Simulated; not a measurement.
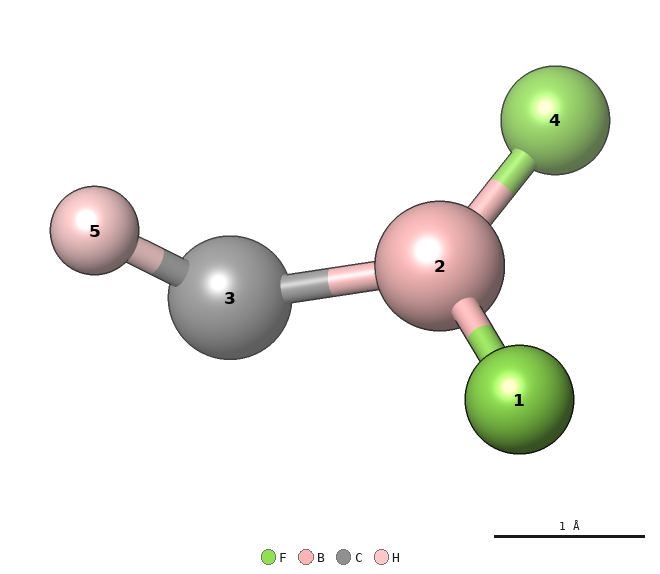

Orthographic view. Atoms fade into the background with distance from the viewer. The computed structure is the end point of a PBE-D4/def2-SVP optimisation. No frequency run is at hand to confirm it as a minimum.

Give the geometry as a Z-matrix, atoms in numerical order, with these reference atoms: 2 to 1; 3 to 2, 1; 4 to 2, 1, 3; 5 to 3, 2, 4.

```
F  
B    1   1.340
C    2   1.515   1   119.8
F    2   1.340   1   119.2   3  -171.4
H    3   1.112   2   123.5   4   -94.1
```

The calculation behind this (5 atoms in its input) needed 43 s (wall time) on 2 threads of Intel Xeon Platinum 8488C. The host was shared, so the time is rough. The program was a development build.
